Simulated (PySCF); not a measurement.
**C4H11BOSi (SMILES BC[SiH2]OCC=C): density, localisation and related maps**

| atom | x (Å) | y (Å) | z (Å) |
| --- | --- | --- | --- |
| B | -2.6731 | 1.1119 | 0.1564 |
| C | -2.6745 | -0.2056 | -0.6502 |
| Si | -1.1567 | -1.2239 | -0.1054 |
| O | 0.1114 | -0.2772 | -0.4350 |
| C | 1.4778 | -0.5641 | -0.3033 |
| C | 2.2876 | 0.5634 | -0.8647 |
| C | 3.3593 | 1.0739 | -0.2899 |
| H | -2.1843 | 2.0820 | -0.2795 |
| H | -3.1445 | 1.1392 | 1.2291 |
| H | -2.6079 | -0.0737 | -1.7284 |
| H | -3.5236 | -0.8535 | -0.4439 |
| H | -1.1858 | -1.5963 | 1.3154 |
| H | -1.0895 | -2.4742 | -0.8815 |
| H | 1.7063 | -1.4892 | -0.8528 |
| H | 1.7233 | -0.7331 | 0.7516 |
| H | 1.9175 | 0.9494 | -1.8040 |
| H | 3.9179 | 1.8751 | -0.7417 |
| H | 3.7302 | 0.7023 | 0.6513 |

Geometry: GFN2-xTB.

All numbers below come from B3LYP/def2-SVPD, SCF density, gas phase (PySCF 2.14.0).

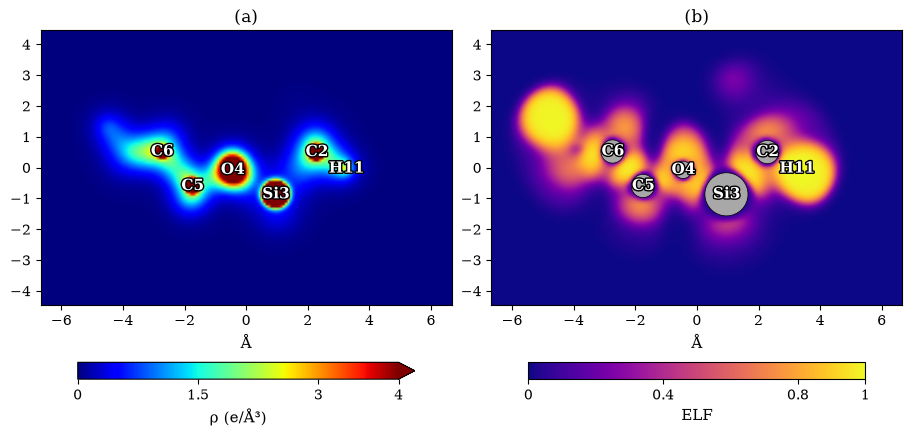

Figure 1. (a) electron density; (b) electron localisation function on the plane of atoms C2, Si3 and O4. Grey discs cover the atomic cores in the ELF map.

Question: What do the fields say about this system?

Answer:
- The plane passes through C, Si, O and H nuclei.
- C–O (1.40 Å): the density is about 2.1 e/Å³ at the midpoint, with its minimum of 1.7 e/Å³ about 0.5 Å from C; the ELF peaks at about 0.90 between the atoms; a polar covalent bond.
- Si–O (1.62 Å): ρ is about 1.2 e/Å³ halfway; the ELF peaks at about 0.85 between the atoms (a polar covalent bond).
- C–Si (1.91 Å): the density is about 0.88 e/Å³ at the midpoint; the ELF peaks at about 0.95 between the atoms: localised, covalent bonding.
- C–H (1.09 Å): ρ is about 1.9 e/Å³ halfway; the ELF climbs to about 1 towards the hydrogen, as it does in any bond to H; an ordinary covalent bond to hydrogen.
- C–C (1.50 Å): the density is about 1.8 e/Å³ at the midpoint; the ELF peaks at about 0.95 between the atoms: localised, covalent bonding.
- The ELF also peaks beside O4, away from the bonds: lone-pair regions.

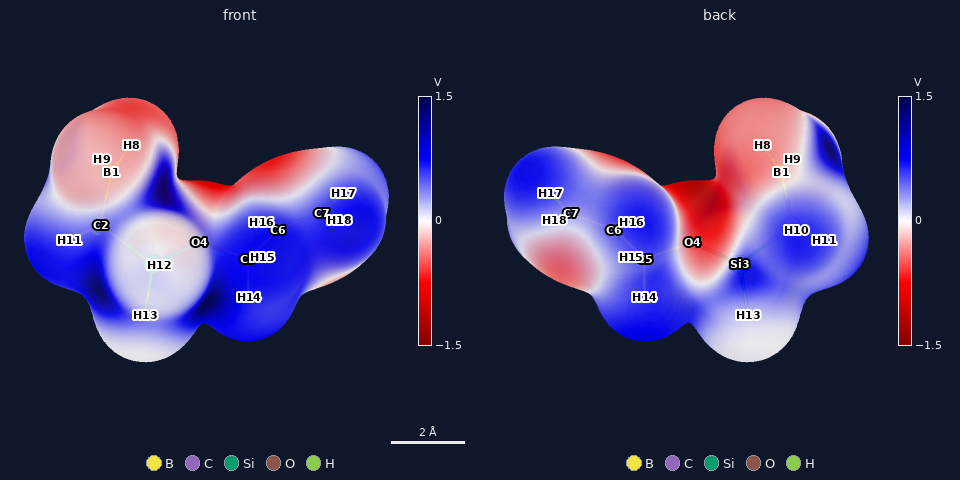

Figure 2. The electrostatic potential painted on the density surface at 0.002 e/bohr³, seen from the front and from behind; the colour scale runs from red (negative) to blue (positive).

Question: Which sites attract a positive test charge, and which a negative one?

Answer: A positive charge is drawn to the negative regions and a negative charge to the positive ones. The most negative region (about −1.1 V) lies over O4, the most positive (about +1.4 V) over B1 and Si3. O4 is a likely acceptor of a hydrogen bond.

Question: How polar is the molecule by this calculation?

Answer: Its dipole moment is 1.37 D.

Cost: the TDDFT B3LYP/def2-SVPD run behind this (18 atoms in its input) took 98 s of wall time on one thread of Arm Neoverse N1, with a peak memory of 0.94 GiB. The host was shared with other jobs, which can slow a run.
